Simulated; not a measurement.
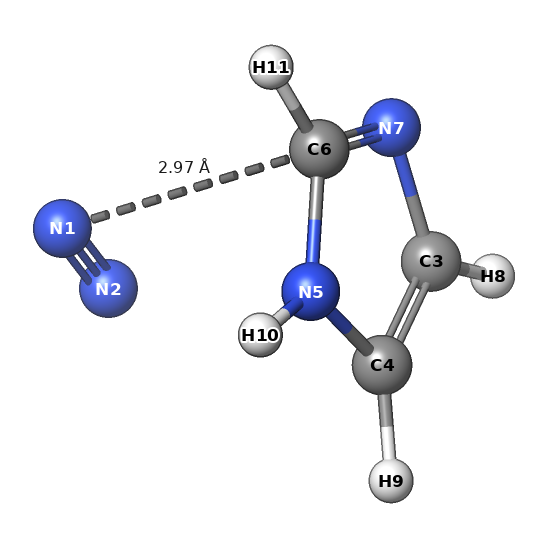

Two molecules or ions; the broken line marks their closest contact (measured against van der Waals radii). Geometry: a pair of rigid molecules at a changed separation. Program: an electronic-structure code.

Question: Which two species are they?

Answer: N2 and C3H4N2 (`N#N.c1c[nH]cn1`).

Give the counterpoise-corrected interaction energy (kJ/mol, monomers kept as in the pair) with RHF-CCSD(T) (frozen core)/def2-TZVPPD; r2SCAN-D4/def2-TZVPPD; PBE-D4/def2-TZVPPD; ωB97M-V/def2-TZVPPD.

```csv
level,interaction energy (kJ/mol)
RHF-CCSD(T) (frozen core)/def2-TZVPPD,−2.3
r2SCAN-D4/def2-TZVPPD,−5.4
PBE-D4/def2-TZVPPD,−4.6
ωB97M-V/def2-TZVPPD,−4.3
```

Timing: 12 timed runs behind this took 7 to 33 s of wall time each (median 13 s), on one NVIDIA H100 GPU, with 2 threads (processor not recorded). Some shared GPUs; development build.
